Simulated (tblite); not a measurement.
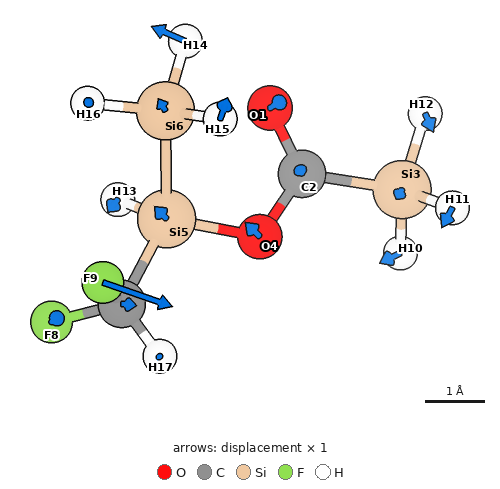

A relaxation of C$_{2}$H$_{8}$F$_{2}$O$_{2}$Si$_{3}$. The starting structure is drawn; blue arrows show the displacements, at their true length. The two geometries are superimposed by the best rigid fit.

The picture is a ball-and-stick view, seen at a tilt.

Level of theory: GFN2-xTB geometry optimisation, gas phase (tblite). 

Question: Atoms of which element are displaced furthest, and by how much?

Answer: Fluorine: up to 1.30 Å, against 0.81 Å for hydrogen.

Question: Describe the change and its energy.

Answer: The largest move after the best rigid fit is that of an F atom, 1.30 Å. Largest moves by element: F 1.30 Å, H 0.81 Å, O 0.73 Å, Si 0.39 Å, C 0.33 Å. Near-neighbour distances that change, for instance: O–Si 3.046 → 2.726 Å, C–Si 1.838 → 1.938 Å, C–O 1.401 → 1.326 Å, C–Si 1.852 → 1.917 Å. Bond angles that change, for instance: Si–Si–H 105.5° → 126.0°, O–Si–C 113.8° → 98.8°, Si–C–O 120.1° → 112.9°. Among other motions, groups turn about O–Si by about 30°, C–Si by about 25°. Over 153 geometry steps the energy falls by 70.7 kJ/mol.

The GFN2-xTB geometry optimisation behind this (17 atoms in its input) took 1.3 s of wall time on one thread of Arm Neoverse V2, with a peak memory of 0.18 GiB. The host was shared with other jobs.
